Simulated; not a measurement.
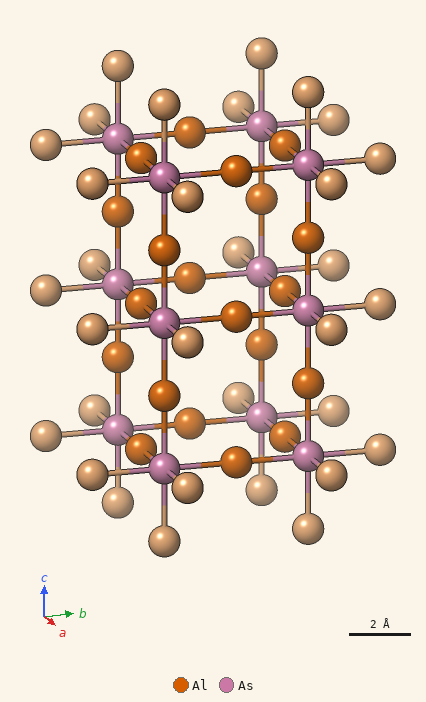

**Figure 1.** The input geometry (ball-and-stick view of the cell of the calculation, seen slightly off an axis; neighbours outside the cell are drawn fainter). Near neighbours in the crystal (not all of them lie inside the picture): Al has 2 As at 2.51 Å; As has 6 Al at 2.51 Å.

## Single-point calculation of Al3As

Al3As (Pm-3m, 8 atoms in the cell), computed with DFT r2SCAN, scalar-relativistic, plane waves, PAW, no spin polarisation.

The structure was made by swapping elements on the sites of another compound; it need not be a known phase. It belongs to a series of runs on one base structure; here: anti-ReO3 type (Pm-3m, No. 221); cell x2.

Input file
```yaml
crystal:
  lattice:
    - [-5.0119119947, 0.0, 0.0]
    - [0.0, 0.0, -5.0119119947]
    - [0.0, -10.0238239894, 0.0]
  atoms:
    - { symbol: Al, position: [0.5, 0.0, 0.0] }
    - { symbol: Al, position: [0.5, 0.0, 0.5] }
    - { symbol: Al, position: [0.0, 0.0, 0.75] }
    - { symbol: Al, position: [0.0, 0.0, 0.25] }
    - { symbol: Al, position: [0.0, 0.5, 0.0] }
    - { symbol: Al, position: [0.0, 0.5, 0.5] }
    - { symbol: As, position: [0.0, 0.0, 0.0] }
    - { symbol: As, position: [0.0, 0.0, 0.5] }
basis:
  ecutwfc: 500
kpoints:
  mp_grid: { grid: [6, 6, 4] }
hamiltonian:
  xc: r2scan
scf:
  occupations: { method: gaussian, width: 0.1 }
output:
  forces: true
  stress: true
  eigenvalues: true
```

Run on 1 thread of Intel Xeon (Sapphire Rapids), 176 GiB of memory available, shared host.

Launch command:
```bash
dft run input.yaml --threads 1 --pin off --max-ram 2560MiB --backend cpu --events-out ev --progress --plain --runs-dir out
```

Output
```
Engine: dft, x86_64-unknown-linux-gnu
Pseudopotentials: kind: paw
Pseudopotential: Al, paw, valence charge 3, recommended cutoff 500 eV (meta_gga), Al.paw
Pseudopotential: As, paw, valence charge 15, recommended cutoff 500 eV (meta_gga), As.paw
Functional definition: r2SCAN
  parameter k0 = 0.174
  parameter k1 = 0.065
  parameter a1 = 4.9479
  exchange = r2scan_x(k0 = k0, k1 = k1, a1 = a1)
  correlation = r2scan_c
Crystal: 8 atoms, lattice volume = 251.791 Å³
Basis set: ecut = 500 eV, 6409 PW (Γ), exchange–correlation on 160×160×300 points (64 copies of the dense FFT grid, shifted against one another)
Bands: 32, of which v1, the nominal top of the filled ones, is band 24 counted from 1 (23 counted from 0)
Symmetry: 32 space group operations
Space group: Pm-3m (ITA 221), of the structure as read, at distance tolerance 6.3e-5 Å
k-points: 30 of 144
Non-local potential: Al, projectors of the file, l = 0: 2, l = 1: 2, l = 2: 1
Non-local potential: As, projectors of the file, l = 0: 2, l = 1: 2, l = 2: 3, l = 3: 1
PAW form: soft (Blöchl's): semilocal exchange-correlation on the pseudo side does not see the compensation charge
PAW frozen core: Al, regenerated for the run's functional (the file was generated under x = pbe(κ = 0.804, μ = 0.2195149727645171), c = pbe(β = 0.06672455060314922))
PAW frozen core: As, regenerated for the run's functional (the file was generated under x = pbe(κ = 0.804, μ = 0.2195149727645171), c = pbe(β = 0.06672455060314922))
PAW one-centre angular grid: Al, 302 points (default); XC on 160 Gauss nodes
PAW one-centre angular grid: As, 590 points (default); XC on 160 Gauss nodes
Initial density: superposition of atomic densities (neutral atoms: chi_scale 0, normalization atom), corrected by the library's trained network
Initial wavefunctions: pseudopotential atomic-orbital guess
Functional: x = r2scan, c = r2scan; τ floored in thin density (d = 2e-4 eV/Å³)
SCF iter   1: F=—  HF=-12963.144521 eV  |F-HF|=—  |Δ(HF+E_count)|=         —  Δρ=5.23e-3  dr2=1.77e-1  dr2_τ=1.38e-2  ethr=1.77e-3  ⟨swp⟩=6.3  Hψ=4428  notcnv=0
preconditioner: auto → LDOS  [metal: Δε(μ)=0.026 eV  Ē_g=5.397 eV  σ=0.100 eV  W_gap=0.14  n_scr=38 (ndim 8)  ℏωp=11.5 eV  f_vac=0.029  D(μ)=5.50/eV (n_scr^D=38)  β→1.0]
SCF iter   2: F=—  HF=-12963.176736 eV  |F-HF|=—  |Δ(HF+E_count)|=   3.22e-2  Δρ=1.56e-3  dr2=6.48e-3  dr2_τ=3.10e-4  ethr=3.68e-4  ⟨swp⟩=3.6  Hψ=2142  notcnv=0  defer=76
SCF iter   3: F=—  HF=-12963.178198 eV  |F-HF|=—  |Δ(HF+E_count)|=   1.46e-3  Δρ=8.04e-4  dr2=3.21e-3  dr2_τ=2.18e-5  ethr=1.35e-5  ⟨swp⟩=2.0  Hψ=1605  notcnv=0  defer=76
SCF iter   4: F=—  HF=-12963.174948 eV  |F-HF|=—  |Δ(HF+E_count)|=   3.25e-3  Δρ=2.39e-4  dr2=1.46e-4  dr2_τ=1.33e-6  ethr=6.69e-6  ⟨swp⟩=2.0  Hψ=1604  notcnv=0  defer=76
SCF iter   5: F=—  HF=-12963.175167 eV  |F-HF|=—  |Δ(HF+E_count)|=   2.19e-4  Δρ=5.15e-5  dr2=9.30e-6  dr2_τ=3.34e-8  ethr=3.04e-7  ⟨swp⟩=2.0  Hψ=1609  notcnv=0  defer=76
SCF iter   6: F=—  HF=-12963.175155 eV  |F-HF|=—  |Δ(HF+E_count)|=   1.24e-5  Δρ=1.14e-5  dr2=5.80e-7  dr2_τ=2.06e-9  ethr=1.94e-8  ⟨swp⟩=2.0  Hψ=1267  notcnv=0  defer=76
SCF iter   7: F=-12963.175156 eV  HF=-12963.175156 eV  |F-HF|=2.35e-8  |Δ(HF+E_count)|=   1.17e-6  Δρ=2.55e-6  dr2=2.68e-8  dr2_τ=1.72e-10  ethr=2.08e-10  ⟨swp⟩=11.4  Hψ=4890  notcnv=0
SCF 1 converged in 7 iterations: F = -12963.175156 eV  dr2 = 2.68e-8
  greatest PAW one-centre occupation: 0.999 electrons in one spin orbital (limit 2), on the As atom at site 7 (counted from 0), in its partial waves of l = 2
SCF converged after 7 iterations
Free energy (F): -12963.175156 eV
Harris-Foulkes:  -12963.175156 eV  (|F-HF|=2.35e-8)
Internal energy: -12963.143708 eV  (E = F + TS)
E sigma→0 (E₀):  -12963.159432 eV
Entropy (-TS):   -0.031448 eV (-3.931 meV/atom)
Fermi energy:    3.395956 eV
--- Per-component energies (eV) ---
  E_band       = -721.653791
  E_kinetic    = 322.499516
  E_local      = -5930.477109  (includes V_loc(G=0)·N_el)
  E_nonlocal   = -1276.984837
  E_hartree    = 3031.671361
  E_xc         = -354.570747
  E_vxc        = -337.309831  (∫ρ·V_xc dr)
  E_paw        = -6532.960102  (= ΣΔE_a)
  E_vpaw       = 420.566061  (= ΣTr[D̂ρ^β])
  E_aug_tail   = -0.000016  (compensation charges beyond the density's cutoff)
  E_vtau       = 16.708785  (kinetic-family band-sum trace: ∫τ·v_τ [+ j·A + Jᵃ·Aᵃ] dr)
  E_ewald      = -2219.046311
  E_core_change = -3.275464  (= ΣΔE_core)
  E_smearing   = -0.031448  (= −TS)
  E_closure    = 0.000000  (closes the sum)
  Σ components = -12963.175156   (vs F -12963.175156, Δ=0.00e0)
--- Forces (eV/Å), atoms counted from 1 ---
  atom   1  Al     0.00000000     0.00000000    -0.00000000
  atom   2  Al     0.00000000     0.00000000    -0.00000000
  atom   3  Al     0.00000000     0.00000000     0.00000000
  atom   4  Al     0.00000000     0.00000000     0.00000000
  atom   5  Al     0.00000000     0.00000000    -0.00000000
  atom   6  Al     0.00000000     0.00000000     0.00000000
  atom   7  As    -0.00000000     0.00000000    -0.00000000
  atom   8  As     0.00000000     0.00000000    -0.00000000
  max |Σ_I F_I| component: 6.31e-30 eV/Å
--- Stress (GPa, compression-positive) ---
       -1.188776       0.000000       0.000000
        0.000000       1.788488       0.000000
        0.000000       0.000000      -1.188776
  P = ⅓ Tr σ = -0.1964 GPa (-1.964 kbar)
--- Band table (eV; the first three rows and the last of 30) ---
  k-point 0: bands = ["-33.7833", "-33.7833", "-33.7592", "-33.7588", "-33.7571", "-33.7571", "-33.7395", "-33.7395", "-33.7395", "-33.7395", "-10.1027", "-9.9142", "-3.7114", "-1.7206", "-1.7206", "-1.6416", "-1.5317", "-1.5317", "-0.2693", "0.3057", "0.6079", "0.7087", "0.9526", "4.2464", "4.3493", "4.3493", "4.9652", "6.3743", "6.3893", "6.3893", "6.6510", "6.7849"]
  k-point 1: bands = ["-33.7833", "-33.7833", "-33.7591", "-33.7588", "-33.7571", "-33.7571", "-33.7395", "-33.7395", "-33.7395", "-33.7395", "-10.0768", "-9.9437", "-3.5185", "-2.1928", "-1.6947", "-1.6947", "-1.5613", "-1.5613", "-0.0585", "0.2506", "0.6518", "0.8942", "1.3147", "3.9876", "4.5468", "4.5468", "5.1752", "5.4233", "5.9287", "5.9287", "6.0544", "6.4535"]
  k-point 2: bands = ["-33.7833", "-33.7833", "-33.7590", "-33.7590", "-33.7571", "-33.7571", "-33.7395", "-33.7395", "-33.7395", "-33.7395", "-10.0121", "-10.0121", "-2.9740", "-2.9740", "-1.6300", "-1.6300", "-1.6300", "-1.6300", "0.1184", "0.1184", "0.7659", "0.7659", "2.6777", "2.6777", "5.1094", "5.1094", "5.1094", "5.1094", "5.4935", "5.4935", "5.7359", "5.7359"]
  k-point 29: bands = ["-33.7827", "-33.7827", "-33.7588", "-33.7588", "-33.7571", "-33.7571", "-33.7395", "-33.7395", "-33.7395", "-33.7395", "-9.6306", "-9.6306", "-3.4396", "-3.4396", "-3.4396", "-3.4396", "-2.4703", "-2.4703", "1.6047", "1.6047", "2.6656", "2.6656", "2.6656", "2.6656", "3.2580", "3.2580", "6.0732", "6.0732", "6.0732", "6.0732", "6.9588", "6.9588"]
```

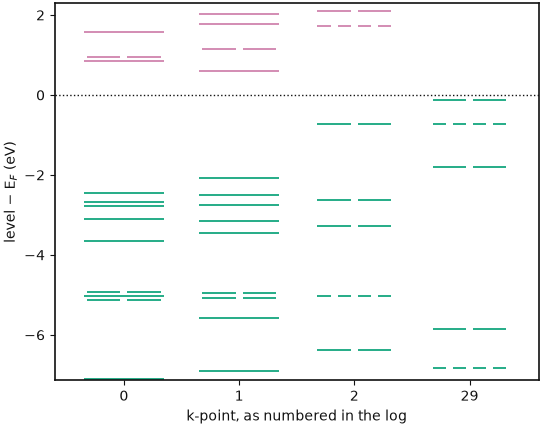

**Figure 2.** Kohn–Sham levels near the Fermi level (dotted) at the few k-points that the log prints; levels within 0.02 eV of each other stand side by side. The system is metallic on the full mesh.

Key numbers

```tsv
quantity	value
outcome	converged
space group (tolerance 0.01 Å)	Pm-3m (221)
electrons treated	48
free energy	−12963.1752 eV
Fermi energy	3.396 eV
gap on the k-point mesh	none (metallic)
pressure	−0.20 GPa
largest force (length of the vector)	under 0.001 eV/Å
wall time	26 s
peak memory	1.1 GiB
```
